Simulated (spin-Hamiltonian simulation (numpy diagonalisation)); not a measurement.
# Zero-field µSR signal of a muon near ¹⁹F

Without an applied field, a muon's spin precesses in the fields of nearby nuclear moments. The curve is computed for a muon at rest with one ¹⁹F nucleus 1.23 Å away, averaged over a powder.

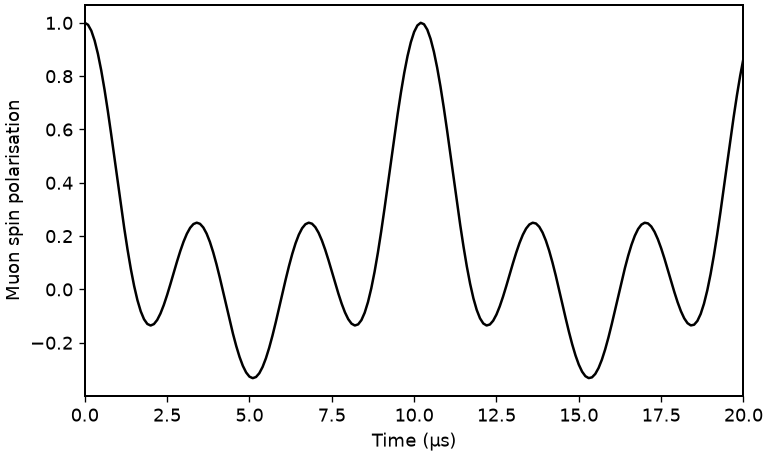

The polarisation first falls to −0.14 at 2.0 µs. Three frequencies in the ratio 1 : 2 : 3 make up the signal, 0.098, 0.196 and 0.294 MHz. The middle one is the dipolar frequency (μ₀/4π) h γ_μ γ_n / r³ with both γ in Hz/T, so the distance follows from it: 1.23 Å. For this arrangement of nuclei a share of 0.17 doesn't oscillate.
